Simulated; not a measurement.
**AlCl2F: density, localisation and related maps**

```yaml
atoms:
  - { symbol: Al, position_ang: [-0.0482, -0.0809, 0.0003] }
  - { symbol: Cl, position_ang: [2.0175, -0.1424, 0.0141] }
  - { symbol: Cl, position_ang: [-1.0836, 1.7077, -0.0164] }
  - { symbol: F, position_ang: [-0.8856, -1.4844, 0.0020] }
```

Geometry: r2SCAN-D4/def2-TZVP.

These are results of RKS PBE0-D4/def2-TZVP, not measurements.

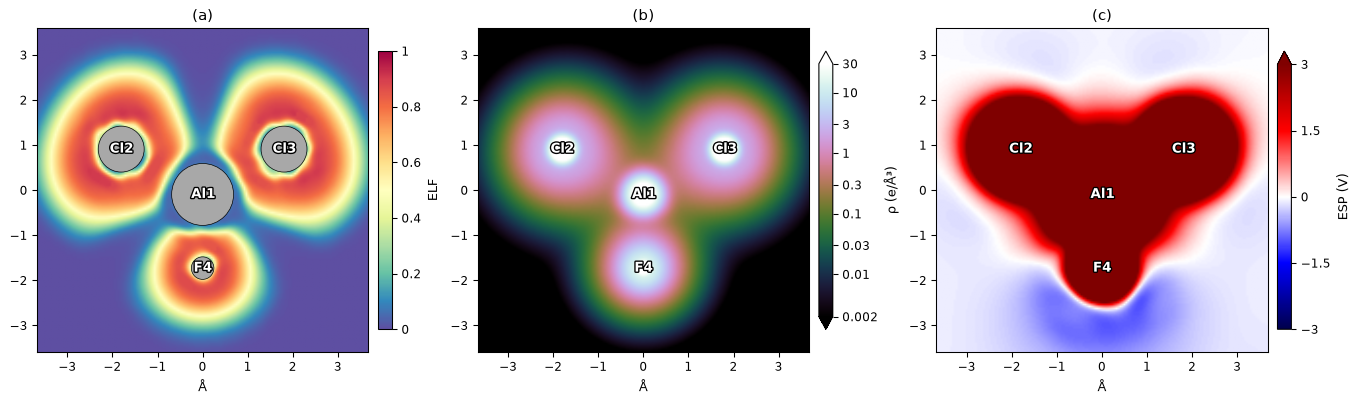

Figure 1. (a) electron localisation function; (b) total electron density; (c) molecular electrostatic potential on the molecular plane. Grey discs cover the atomic cores in the ELF map.

Describe what can be read from this map.

Answer.
- The section cuts through Al, Cl and F sites.
- Al–F (1.63 Å): ρ is about 0.96 e/Å³ halfway; the ELF peaks at about 0.85 in the valence shell of F, 0.6 Å from its nucleus, and is about 0.40 at the midpoint.
- Al–Cl (2.07 Å): ρ at the midpoint is about 0.78 e/Å³; the ELF peaks at about 0.85 in the valence shell of Cl, 0.9 Å from its nucleus, and is about 0.80 at the midpoint.
- The ELF also peaks beside F4, Cl2 and Cl3, away from the bonds: lone-pair regions.
- In this plane, outside the dense part of the molecule, the potential is most negative (−1.0 V) near F4.

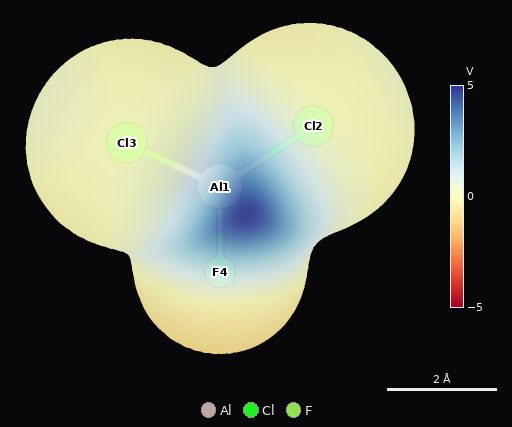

Figure 2. The electrostatic potential painted on the density surface at 0.002 e/bohr³, seen at a tilt; red is negative and blue positive.

Where is the surface potential most negative and most positive?

Answer. The most negative region (about −0.9 V) lies over F4, the most positive (about +4.8 V) over Al1.

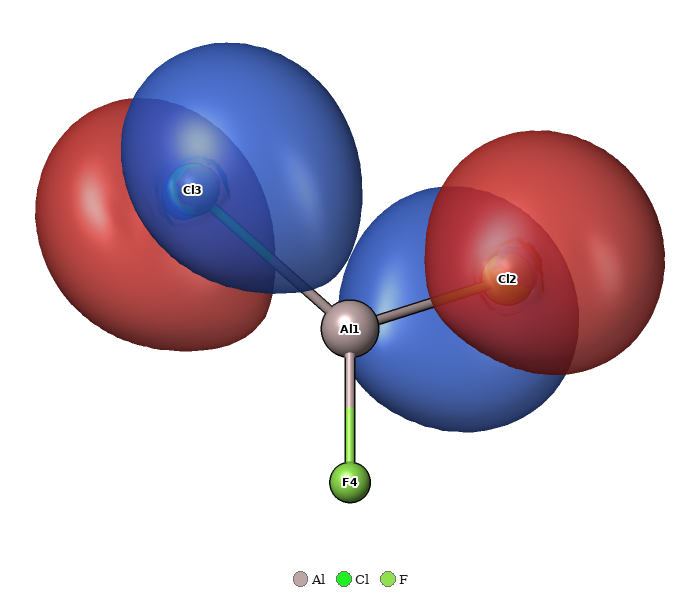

Figure 3. The HOMO−1 at ±0.08 Å⁻³ᐟ² (red and blue are the two phases), seen at a tilt.

Describe this orbital and give its energy.

Answer. By Hirshfeld shares it lies mainly on Cl2 (about 45 %) and Cl3 (about 45 %); it changes sign across the molecular plane (π type). Its energy is −9.92 eV.

Cost: the PBE0-D4/def2-TZVP single point behind this (4 atoms in its input) took 1.1 s of wall time on 4 threads of Arm Neoverse V1. Command: `dft run in.yaml --threads 4 --pin off --events-out ev --progress --plain --max-ram 3916MiB`. The host was shared, so the time is rough. The program was a development build.
